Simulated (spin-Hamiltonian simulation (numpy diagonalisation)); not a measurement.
# EPR of V²⁺ as the crystal turns

Each point is a computed resonance of V²⁺ at 94 GHz for one direction of the field in the zy plane; larger points absorb more strongly. Spin S = 3/2; g = 1.9825, 1.9815 and 1.9813 along x, y and z; D = 122 MHz; E = 12.2 MHz. Nuclei are left out.

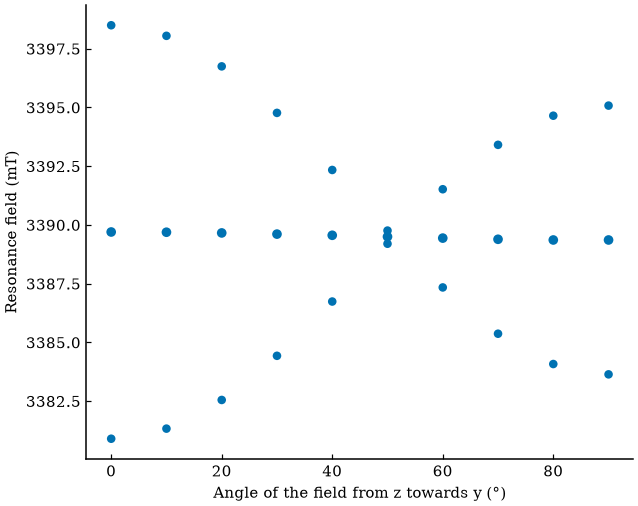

A spin of 3/2 has three allowed transitions in a strong field. With the field along z the lines run from 3380.9 to 3398.5 mT.
